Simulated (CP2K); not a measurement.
# B3LYP/6-31G(d) (spherical functions) run of C2H5AlBN (SMILES B[C]1=C[NH][AlH]1)

Aim: the energy change on altering one bond length of C2H5AlBN at B3LYP/6-31G* (spherical functions), from 2 runs. 

Program for the calculation: CP2K 2026.2.

4 further runs of the same task are left out: 2 that didn't finish, 2 set aside as unsound or not needed.

## (1) The system as given

The species is C2H5AlBN (10 atoms), meant as a singlet with charge 0. As SMILES, `B[C]1=C[NH][AlH]1`. The coordinates come from a PBE0-D4/def2-TZVP relaxation.

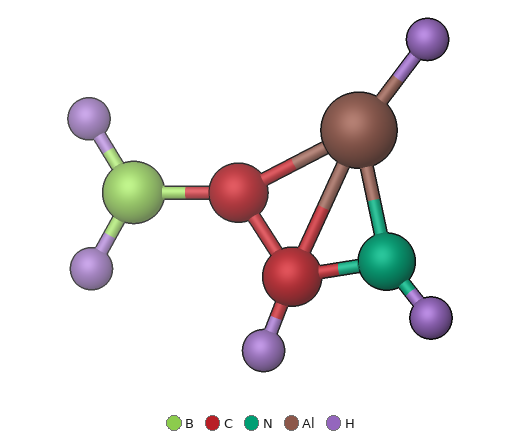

The structure, seen from a chosen angle (boron green, carbon red, nitrogen teal, aluminium brown, hydrogen purple).

## (2) The energy at B3LYP/6-31G(d) (spherical functions)

The input, molecule.inp:

```
&GLOBAL
 PROJECT molecule
 RUN_TYPE ENERGY
 PRINT_LEVEL MEDIUM
&END

&FORCE_EVAL
 METHOD QUICKSTEP
 &DFT
  BASIS_SET_FILE_NAME ./6_31gs.basis
  POTENTIAL_FILE_NAME POTENTIAL
  CHARGE 0
  MULTIPLICITY 1
  # Quickstep
  &QS
   METHOD GAPW
   EPS_DEFAULT 1.0E-10
  &END
  &MGRID
   CUTOFF 280
   REL_CUTOFF 50
   NGRIDS 4
  &END
  # isolated system
  &POISSON
   PERIODIC NONE
   POISSON_SOLVER MULTIPOLE
  &END
  &SCF
   SCF_GUESS ATOMIC
   EPS_SCF 1.0E-07
   MAX_SCF 150
   ADDED_MOS 10
   &DIAGONALIZATION
    ALGORITHM STANDARD
   &END
   &MIXING
    METHOD DIRECT_P_MIXING
    ALPHA 0.4
   &END
  &END
  &XC
   &XC_FUNCTIONAL
    &HYB_GGA_XC_B3LYP
    &END
   &END
   # exact exchange
   &HF
    FRACTION 0.2
    &SCREENING
     EPS_SCHWARZ 1.0E-10
     SCREEN_ON_INITIAL_P F
    &END
    &INTERACTION_POTENTIAL
     POTENTIAL_TYPE COULOMB
    &END
    &MEMORY
     MAX_MEMORY 1050
    &END
   &END
  &END
  &PRINT
   &MOMENTS
    PERIODIC F
    REFERENCE COM
    MAX_MOMENT 1
   &END
   &MO ON
    ENERGIES T
    OCCUPATION_NUMBERS T
    NDIGITS 6
    &EACH
     QS_SCF 0
    &END
    ADD_LAST NUMERIC
   &END
   &LOWDIN ON
   &END
   &HIRSHFELD OFF
   &END
   &MO_MOLDEN ON
    NDIGITS 8
   &END
  &END
 &END
 &SUBSYS
  &CELL
   ABC [angstrom] 12.6 9.4 11.7
   PERIODIC NONE
  &END
  &COORD
   B     -1.253000     0.576700    -1.418700
   C     -0.143800     0.242800    -0.478800
   C     -0.315000    -0.471300     0.702300
   N      0.820900    -0.673500     1.422800
   Al     1.688500     0.264900     0.080500
   H     -2.375700     0.217000    -1.161700
   H     -1.076200     1.195400    -2.432600
   H     -1.273000    -0.859200     1.061700
   H      0.792000    -1.179400     2.289700
   H      3.218400     0.635500    -0.062200
  &END
  &TOPOLOGY
   &CENTER_COORDINATES
   &END
  &END
  &KIND B
   BASIS_SET 6-31Gs
   POTENTIAL ALL
   LEBEDEV_GRID 194
   RADIAL_GRID 100
  &END
  &KIND C
   BASIS_SET 6-31Gs
   POTENTIAL ALL
   LEBEDEV_GRID 194
   RADIAL_GRID 100
  &END
  &KIND N
   BASIS_SET 6-31Gs
   POTENTIAL ALL
   LEBEDEV_GRID 194
   RADIAL_GRID 100
  &END
  &KIND Al
   BASIS_SET 6-31Gs
   POTENTIAL ALL
   LEBEDEV_GRID 194
   RADIAL_GRID 100
  &END
  &KIND H
   BASIS_SET 6-31Gs
   POTENTIAL ALL
   LEBEDEV_GRID 194
   RADIAL_GRID 100
  &END
 &END
&END
```

Run with:

```sh
$ OMP_NUM_THREADS=1 cp2k.psmp molecule.inp > molecule.out
```

The log of the run:

```text
CP2K| version string:                                       CP2K version 2026.2
[...]
 GLOBAL| Method name                                                        CP2K
[...]
 GLOBAL| Run type                                                         ENERGY
[...]
 DFT| Spin restricted Kohn-Sham (RKS) calculation                            RKS
 DFT| Multiplicity                                                             1
[...]
 DFT| Charge                                                                   0
[...]
 FUNCTIONAL| HYB_GGA_XC_B3LYP:
[...]
 QS| Method:                                                                GAPW
[...]
 QS| Density cutoff [a.u.]:                                                140.0
[...]
 QS| Relative density cutoff [a.u.]:                                        25.0
[...]
                             - Atoms:                                         10
[...]
                             - Spherical basis functions:                     84
[...]
 Number of electrons:                                                         42
[...]
     1 P_Mix/Diag. 0.40E+00    5.8     0.74521241      -402.0964236831 -4.02E+02
[...]
    16 DIIS/Diag.  0.13E-06    1.5     0.00000006      -401.2203022379  4.55E-13
  *** SCF run converged in    16 steps ***
[...]
  Overlap energy of the core charge distribution:               0.00001552140144
  Self energy of the core charge distribution:               -235.27204382840853
  Core Hamiltonian energy:                                   -158.79086782485058
  Hartree energy:                                              78.89586630847991
  Exchange-correlation energy:                                -11.49914835565774
  Hartree-Fock Exchange energy:                                -8.16825137390269
[...]
                     Mulliken Population Analysis
 #  Atom  Element  Kind  Atomic population                           Net charge
       1     B        1          5.100548                             -0.100548
       2     C        2          6.042226                             -0.042226
       3     C        2          5.921552                              0.078448
       4     N        3          7.649946                             -0.649946
       5     Al       4         12.531361                              0.468639
       6     H        5          1.069367                             -0.069367
       7     H        5          1.063244                             -0.063244
       8     H        5          0.841390                              0.158610
       9     H        5          0.693702                              0.306298
      10     H        5          1.086663                             -0.086663
 # Total charge                             42.000000                 -0.000000
[...]
  Dipole moment [Debye]
    X=  0.2251223E+01 Y= -0.1352944E+01 Z=  0.3062743E+01  Total=      4.0347066
 ENERGY| Total FORCE_EVAL ( QS ) energy [hartree]           -401.220302237918645
[...]
```

Wall time 29 s (1 thread of Arm Neoverse V2, shared host); peak memory 0.73 GiB.

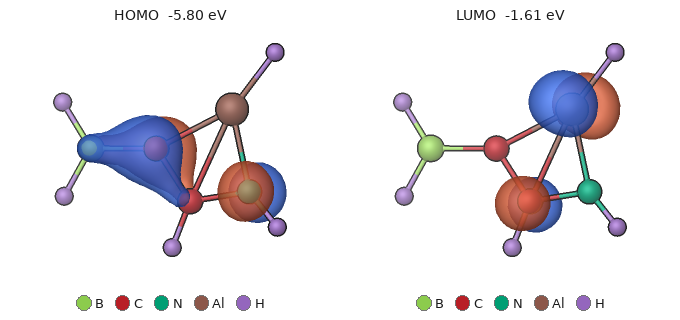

Frontier orbitals of this run, surfaces at ±0.2 Å^-3/2.

## (3) The distorted shape at the same level

The input, gas.inp:

```
&GLOBAL
   PROJECT_NAME gas
   RUN_TYPE ENERGY
   PRINT_LEVEL MEDIUM
&END GLOBAL

&FORCE_EVAL
   METHOD QS
   &DFT
      BASIS_SET_FILE_NAME ./6_31gs.basis
      POTENTIAL_FILE_NAME POTENTIAL
      CHARGE 0
      MULTIPLICITY 1
      # Quickstep
      &QS
         METHOD GAPW
         EPS_DEFAULT 1.0E-10
      &END QS
      # real-space grids
      &MGRID
         CUTOFF 280
         REL_CUTOFF 50
         NGRIDS 4
      &END MGRID
      # cluster boundary conditions
      &POISSON
         PERIODIC NONE
         POISSON_SOLVER MULTIPOLE
      &END POISSON
      # SCF settings
      &SCF
         SCF_GUESS ATOMIC
         EPS_SCF 1.0E-07
         MAX_SCF 100
         ADDED_MOS 10
         &DIAGONALIZATION
            ALGORITHM STANDARD
         &END DIAGONALIZATION
         &MIXING
            METHOD DIRECT_P_MIXING
            ALPHA 0.4
         &END MIXING
      &END SCF
      &XC
         &XC_FUNCTIONAL
            &HYB_GGA_XC_B3LYP
            &END HYB_GGA_XC_B3LYP
         &END XC_FUNCTIONAL
         # exact exchange
         &HF
            FRACTION 0.2
            &SCREENING
               EPS_SCHWARZ 1.0E-10
               SCREEN_ON_INITIAL_P F
            &END SCREENING
            &INTERACTION_POTENTIAL
               POTENTIAL_TYPE COULOMB
            &END INTERACTION_POTENTIAL
            &MEMORY
               MAX_MEMORY 1050
            &END MEMORY
         &END HF
      &END XC
      # extra output
      &PRINT
         &MOMENTS
            PERIODIC F
            REFERENCE COM
            MAX_MOMENT 1
         &END MOMENTS
         &MO ON
            ENERGIES T
            OCCUPATION_NUMBERS T
            NDIGITS 6
            &EACH
               QS_SCF 0
            &END EACH
            ADD_LAST NUMERIC
         &END MO
         &LOWDIN ON
         &END LOWDIN
         &HIRSHFELD OFF
         &END HIRSHFELD
         &MO_MOLDEN ON
            NDIGITS 8
         &END MO_MOLDEN
      &END PRINT
   &END DFT
   # atoms, cell and kinds
   &SUBSYS
      &CELL
         ABC [angstrom] 12.6 9.9 12.5
         PERIODIC NONE
      &END CELL
      &COORD
         UNIT bohr
         B     -2.6351021     0.1544964    -1.1482089
         C     -0.5390179    -0.4764831     0.6279447
         C     -0.8625390    -1.8259365     2.8599002
         N      1.2840009    -2.2080392     4.2214479
         Al     2.9235273    -0.4347202     1.6848685
         H     -4.7566977    -0.5252380    -0.6625493
         H     -2.0337233     2.2589786    -4.5969478
         H     -2.6728967    -2.5589613     3.5390677
         H      1.2293878    -3.1640516     5.8596514
         H      5.8146193     0.2656123     1.4152046
      &END COORD
      &TOPOLOGY
         &CENTER_COORDINATES
         &END CENTER_COORDINATES
      &END TOPOLOGY
      &KIND B
         BASIS_SET 6-31Gs
         POTENTIAL ALL
         LEBEDEV_GRID 194
         RADIAL_GRID 100
      &END KIND
      &KIND C
         BASIS_SET 6-31Gs
         POTENTIAL ALL
         LEBEDEV_GRID 194
         RADIAL_GRID 100
      &END KIND
      &KIND N
         BASIS_SET 6-31Gs
         POTENTIAL ALL
         LEBEDEV_GRID 194
         RADIAL_GRID 100
      &END KIND
      &KIND Al
         BASIS_SET 6-31Gs
         POTENTIAL ALL
         LEBEDEV_GRID 194
         RADIAL_GRID 100
      &END KIND
      &KIND H
         BASIS_SET 6-31Gs
         POTENTIAL ALL
         LEBEDEV_GRID 194
         RADIAL_GRID 100
      &END KIND
   &END SUBSYS
&END FORCE_EVAL
```

Run with:

```sh
$ OMP_NUM_THREADS=1 cp2k.psmp -i gas.inp > gas.out 2>&1
```

The log of the run, cut to the lines that bear on the results:

```text
CP2K| version string:                                       CP2K version 2026.2
[...]
 GLOBAL| Method name                                                        CP2K
[...]
 GLOBAL| Run type                                                         ENERGY
[...]
 DFT| Spin restricted Kohn-Sham (RKS) calculation                            RKS
 DFT| Multiplicity                                                             1
[...]
 DFT| Charge                                                                   0
[...]
 FUNCTIONAL| HYB_GGA_XC_B3LYP:
[...]
 QS| Method:                                                                GAPW
[...]
 QS| Density cutoff [a.u.]:                                                140.0
[...]
 QS| Relative density cutoff [a.u.]:                                        25.0
[...]
                             - Atoms:                                         10
[...]
                             - Spherical basis functions:                     84
[...]
 Number of electrons:                                                         42
[...]
     1 P_Mix/Diag. 0.40E+00    5.9     0.66976588      -401.9348220700 -4.02E+02
[...]
    16 DIIS/Diag.  0.60E-07    1.7     0.00000007      -401.1102834811  0.00E+00
  *** SCF run converged in    16 steps ***
[...]
  Overlap energy of the core charge distribution:               0.00001102632920
  Self energy of the core charge distribution:               -235.27204382840853
  Core Hamiltonian energy:                                   -159.08679553463230
  Hartree energy:                                              79.19524612820241
  Exchange-correlation energy:                                -11.38534554055897
  Hartree-Fock Exchange energy:                                -8.13348069364652
[...]
                     Mulliken Population Analysis
 #  Atom  Element  Kind  Atomic population                           Net charge
       1     B        1          4.996791                              0.003209
       2     C        2          6.074368                             -0.074368
       3     C        2          5.922560                              0.077440
       4     N        3          7.640924                             -0.640924
[...]
  Dipole moment [Debye]
    X=  0.2523884E+01 Y= -0.2536826E+01 Z=  0.5182048E+01  Total=      6.2975475
 ENERGY| Total FORCE_EVAL ( QS ) energy [hartree]           -401.110283481053841
[...]
```

It took 33 s on 1 thread of Arm Neoverse V2, shared host; peak memory 0.77 GiB.

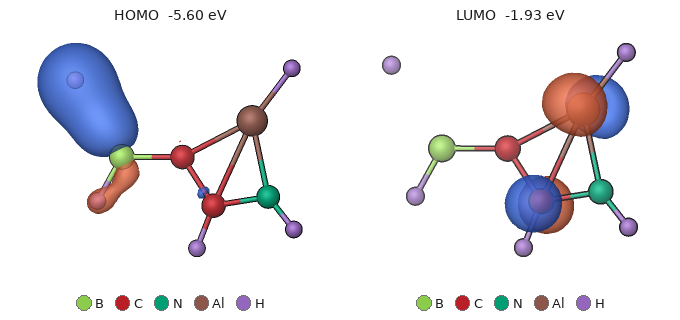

Frontier orbitals of this run, surfaces at ±0.2 Å^-3/2.

## (4) Outcome

Level: B3LYP/6-31G* (spherical functions).

| quantity | value |
| --- | --- |
| first shape: total energy | -401.22030 Eh |
| first shape: dipole moment | 4.03 D |
| first shape: HOMO energy | -5.80 eV |
| first shape: LUMO energy | -1.61 eV |
| first shape: HOMO–LUMO gap | 4.19 eV |
| distorted shape: total energy | -401.11028 Eh |
| distorted shape: dipole moment | 6.30 D |
| distorted shape: HOMO energy | -5.60 eV |
| distorted shape: LUMO energy | -1.93 eV |
| distorted shape: HOMO–LUMO gap | 3.68 eV |
| energy change with the B1–H7 bond stretched from 1.201 to 2.161 Å | 2.994 eV |

With the B1–H7 bond stretched from 1.201 to 2.161 Å the energy rises by 2.99 eV (69 kcal/mol). The first shape isn't relaxed at this level, so the change isn't measured from a minimum.
